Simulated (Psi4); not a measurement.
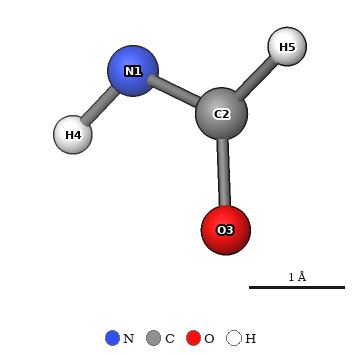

Fig. 1: The structure (ball-and-stick view, seen at an oblique angle; atoms are numbered from 1 in the order of the input). Bond lengths as drawn: C–H 1.09 Å, C–N 1.29 Å, C–O 1.24 Å and H–N 1.01 Å.

**CH2NO (charge +1): single-point calculation**

CH2NO, charge +1, computed with wB97M-V/def2-TZVP, RKS (Psi4 1.11).

The geometry is that of the parent species in another charge or spin state. The geometry comes from this level: GFN2-xTB.

## Input (ch2no.dat)
```
memory 1600 mb

molecule geom {
  1 1
  N     -0.692170     0.521270    -0.310490
  C      0.378250     0.047220     0.229380
  O      0.568680    -1.171090     0.121450
  H     -1.307920    -0.128300    -0.787250
  H      1.053160     0.730900     0.746910
  symmetry c1
}

set globals {
  basis def2-TZVP
  puream true
  scf_type pk
  dft_radial_points 99
  dft_spherical_points 590
}

E = energy("wb97m-v")
```

Hardware: 1 thread of Intel Xeon (Granite Rapids), 16 GiB of memory available, shared host.

Launched with:
```bash
psi4 ch2no.dat ch2no.out -n 1
```

## The program's output
```
Psi4 1.11 release

   => Loading Basis Set <=

    Name: DEF2-TZVP
    Role: ORBITAL
    Keyword: BASIS

         ---------------------------------------------------------
                                   SCF
                              RKS Reference
                        1 Threads,   1525 MiB Core
         ---------------------------------------------------------

  ==> Geometry <==

    Molecular point group: c1
    Full point group: C1

    Geometry (in Angstrom), charge = 1, multiplicity = 1:

       Center              X                  Y                   Z               Mass
    ------------   -----------------  -----------------  -----------------  -----------------
         N           -0.775910561263     0.754337456289    -0.317457664575    14.003074004430
         C            0.294509438737     0.280287456289     0.222412335425    12.000000000000
         O            0.484939438737    -0.938022543711     0.114482335425    15.994914619570
         H           -1.391660561263     0.104767456289    -0.794217664575     1.007825032230
         H            0.969419438737     0.963967456289     0.739942335425     1.007825032230

  Running in c1 symmetry.

  Rotational constants: A =      2.21377  B =      0.47022  C =      0.38784 [cm^-1]
  Rotational constants: A =  66367.24710  B =  14096.70405  C =  11627.06319 [MHz]
  Nuclear repulsion =   65.542117743121992

  Charge       = 1
  Multiplicity = 1
  Electrons    = 22
  Nalpha       = 11
  Nbeta        = 11

  ==> Algorithm <==

  SCF Algorithm Type is PK.
  DIIS enabled.
  MOM disabled.
  Fractional occupation disabled.
  Guess Type is SAD.
  Energy threshold   = 1.00e-06
  Density threshold  = 1.00e-06
  Integral threshold = 1.00e-12

  ==> Primary Basis <==

  Basis Set: DEF2-TZVP
    Blend: DEF2-TZVP
    Number of shells: 41
    Number of basis functions: 105
    Number of Cartesian functions: 120
    Spherical Harmonics?: true
    Max angular momentum: 3

  ==> DFT Potential <==

   => LibXC <=

    Version 7.1.2

   => Composite Functional: WB97M-V <=

    wB97M-V Hyb-GGA Exchange-Correlation Functional

    Deriv               =              1
    GGA                 =           TRUE
    Meta                =           TRUE

    Exchange Hybrid     =           TRUE
    MP2 Hybrid          =          FALSE

   => Exchange-Correlation Functionals <=

    1.0000   wB97M-V exchange-correlation functional

   => Exact (HF) Exchange <=

    0.8500            HF,LR [omega = 0.3000]
    0.1500               HF

   => LibXC Density Thresholds  <==

    XC_HYB_MGGA_XC_WB97M_V:  1.00E-13

   => VV10 Non-Local Parameters <=

    VV10 B              =     6.0000E+00
    VV10 C              =     1.0000E-02

   => Molecular Quadrature <=

    Radial Scheme          =       TREUTLER
    Pruning Scheme         =           NONE
    Nuclear Scheme         =       TREUTLER

    Blocking Scheme        =         OCTREE
    BS radius alpha        =              1
    Pruning alpha          =              1
    Radial Points          =             99
    Spherical Points       =            590
    Total Points           =         280326
    Total Blocks           =           2072
    Max Points             =            256
    Max Functions          =            104
    Weights Tolerance      =       1.00E-15

  ==> Integral Setup <==

  Using in-core PK algorithm.
   Calculation information:
      Number of atoms:                   5
      Number of AO shells:              41
      Number of primitives:             72
      Number of atomic orbitals:       120
      Number of basis functions:       105

      Integral cutoff                 1.00e-12
      Number of threads:                 1

  Performing in-core PK
  Using 46462185 doubles for integral storage.
  We computed 363561 shell quartets total.
  Whereas there are 371091 unique shell quartets.

  Computing range-separated integrals for PK
  We computed 363561 wK shell quartets total.
  Whereas there are 371091 wK unique shell quartets.

  ==> DiskJK: Disk-Based J/K Matrices <==

    J tasked:                  Yes
    K tasked:                  Yes
    wK tasked:                 Yes
    Omega:               3.000E-01
    Memory [MiB]:              927
    Schwarz Cutoff:          1E-12

  Cached 11.1% of DFT collocation blocks in 0.213 [GiB].

  Minimum eigenvalue in the overlap matrix is 7.6933983173E-04.
  Reciprocal condition number of the overlap matrix is 1.1746659104E-04.
    Using symmetric orthogonalization.

  ==> Pre-Iterations <==

  SCF Guess: Superposition of Atomic Densities via on-the-fly atomic UHF (no occupation information).

   -------------------------
    Irrep   Nso     Nmo
   -------------------------
     A        105     105
   -------------------------
    Total     105     105
   -------------------------

  ==> Iterations <==

                        Total Energy        Delta E     RMS |[F,P]|

   @RKS iter SAD:  -168.55805923701382   -1.68558e+02   0.00000e+00
   @RKS iter   1:  -168.72946371106957   -1.71404e-01   2.22111e-03 DIIS/ADIIS
   @RKS iter   2:  -168.73137994437079   -1.91623e-03   2.30919e-03 DIIS/ADIIS
   @RKS iter   3:  -168.74046476852780   -9.08482e-03   1.86365e-03 DIIS/ADIIS
   @RKS iter   4:  -168.75515202408266   -1.46873e-02   2.93595e-04 DIIS/ADIIS
   @RKS iter   5:  -168.75548233739514   -3.30313e-04   5.76902e-05 DIIS
   @RKS iter   6:  -168.75550306463660   -2.07272e-05   1.04825e-05 DIIS
   @RKS iter   7:  -168.75550476961649   -1.70498e-06   7.16328e-06 DIIS
   @RKS iter   8:  -168.75550542076400   -6.51148e-07   3.93754e-06 DIIS
   @RKS iter   9:  -168.75550574043424   -3.19670e-07   1.87756e-06 DIIS
   @RKS iter  10:  -168.75550582852583   -8.80916e-08   6.71229e-07 DIIS
  Energy and wave function converged.

  ==> Post-Iterations <==

   Electrons on quadrature grid:
      Ntotal   =   21.9999999499 ; deviation = -5.008e-08

    Orbital Energies [Eh]
    ---------------------

    Doubly Occupied:

       1A    -19.771746     2A    -14.913395     3A    -10.792678
       4A     -1.567413     5A     -1.361697     6A     -1.062134
       7A     -0.946969     8A     -0.923146     9A     -0.883815
      10A     -0.751287    11A     -0.725621

    Virtual:

      12A     -0.473266    13A     -0.211455    14A     -0.107866
      15A     -0.070807    16A     -0.043068    17A      0.000817
      18A      0.037247    19A      0.097639    20A      0.139872
      21A      0.195663    22A      0.216569    23A      0.229087
      24A      0.238564    25A      0.264206    26A      0.316008
      27A      0.318856    28A      0.337495    29A      0.363376
      30A      0.447973    31A      0.482950    32A      0.550570
      33A      0.578914    34A      0.670322    35A      0.798737
      36A      0.858244    37A      0.877364    38A      1.038261
      39A      1.142525    40A      1.161827    41A      1.186977
      42A      1.205038    43A      1.260856    44A      1.312302
      45A      1.363561    46A      1.389526    47A      1.538389
      48A      1.646267    49A      1.687431    50A      1.708719
      51A      1.756569    52A      1.773879    53A      1.851190
      54A      1.907899    55A      1.999031    56A      2.027113
      57A      2.069794    58A      2.222795    59A      2.389402
      60A      2.404836    61A      2.482509    62A      2.554003
      63A      2.588818    64A      2.675381    65A      2.690664
      66A      2.760021    67A      2.783260    68A      2.855355
      69A      2.898738    70A      2.988690    71A      3.017911
      72A      3.244447    73A      3.280481    74A      3.290130
      75A      3.397298    76A      3.429805    77A      3.730151
      78A      3.818481    79A      3.915006    80A      4.152551
      81A      4.257822    82A      4.319033    83A      4.461775
      84A      4.533784    85A      4.762195    86A      4.800868
      87A      4.804764    88A      4.884439    89A      4.916853
      90A      4.974678    91A      4.992688    92A      5.302844
      93A      5.342773    94A      5.455858    95A      5.750163
      96A      5.992595    97A      6.044886    98A      6.116078
      99A      6.187996   100A      6.509871   101A      6.648740
     102A      6.729496   103A     22.956247   104A     31.782760
     105A     43.637712

    Final Occupation by Irrep:
              A
    DOCC [    11 ]
    NA   [    11 ]
    NB   [    11 ]

  @RKS Final Energy:  -168.75550582852583

   => Energetics <=

    Nuclear Repulsion Energy =             65.5421177431219917
    One-Electron Energy =                -351.6373963402149911
    Two-Electron Energy =                 132.5045360874216271
    DFT Exchange-Correlation Energy =     -15.2557262441479313
    Empirical Dispersion Energy =           0.0000000000000000
    VV10 Nonlocal Energy =                  0.0909629252934552
    Total Energy =                       -168.7555058285258269

Computation Completed

Properties will be evaluated at   0.000000,   0.000000,   0.000000 [a0]

Properties computed using the SCF density matrix

 Multipole Moments:

 ------------------------------------------------------------------------------------
     Multipole            Electronic (a.u.)      Nuclear  (a.u.)        Total (a.u.)
 ------------------------------------------------------------------------------------

 L = 1.  Multiply by 2.5417464519 to convert [e a0] to [Debye]
 Dipole X            :          0.1482282           -0.3912544           -0.2430262
 Dipole Y            :         -0.3783100            0.9952082            0.6168982
 Dipole Z            :          0.0178714           -0.0494093           -0.0315380
 Magnitude           :                                                    0.6637920

 ------------------------------------------------------------------------------------

	total time  =         43 seconds =       0.72 minutes

    Psi4 run time: 0:00:43.99
```

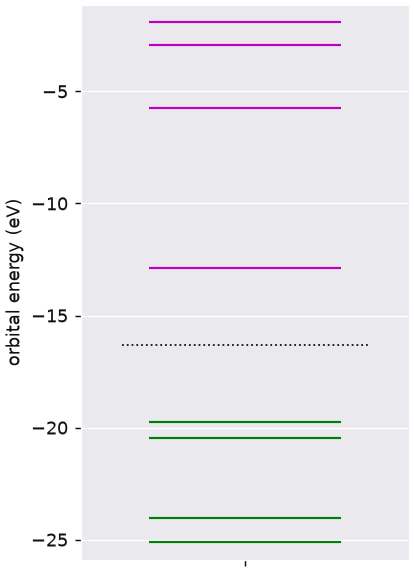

Fig. 2: Orbital energies near the frontier; the dotted line parts filled from empty levels, and levels within 0.02 eV of each other stand side by side. Highest filled −19.75 eV, lowest empty −12.88 eV, 6.87 eV apart.

## Results in brief

| quantity | value |
| --- | --- |
| outcome | converged |
| total energy | −168.755506 hartree |
| basis functions | 105 |
| HOMO | −19.75 eV |
| LUMO | −12.88 eV |
| wall time | 45 s |
| peak memory | 0.8 GiB |
